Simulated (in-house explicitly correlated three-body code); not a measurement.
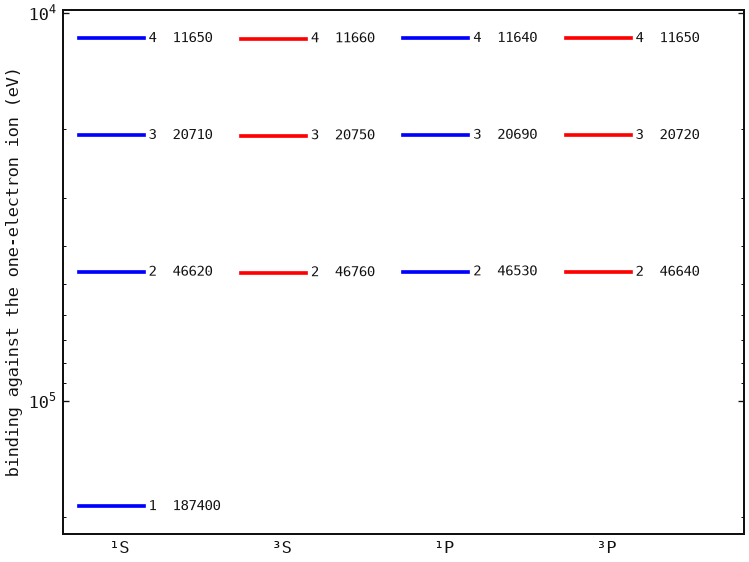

Two electrons around a point charge of unknown size. Computed variationally in 260 exponentially correlated functions with an in-house code, non-relativistic, converged to about 10⁻⁸ of the energy. The plot shows the bound S and P states that converged, by term and principal number n, on a logarithmic scale of binding.

What is the nuclear charge?

Answer. Z = 118 (oganesson). The outer electron of the excited states sees a charge of Z − 1, so they are bound by about 13.6 (Z − 1)²/n² eV. The ground state is bound by 187.4 keV. The n = 2 states drawn run, from the deepest, 2 ³S (46.76 keV), 2 ³P (46.64 keV), 2 ¹S (46.62 keV), 2 ¹P (46.53 keV). Exchange puts 2 ³S below 2 ¹S by 139.1 eV and 2 ³P below 2 ¹P by 107.3 eV. Quantum defects n − (Z − 1)/√(2 E(binding)): 2 ³S 0.004, 2 ³P 0.002, 2 ¹S 0.001, 2 ¹P −0.001.

Time and hardware: the calculation behind this took 20 s of wall time on one thread of Intel Xeon 6975P-C (Granite Rapids). The host was shared with other jobs, which can slow a run.
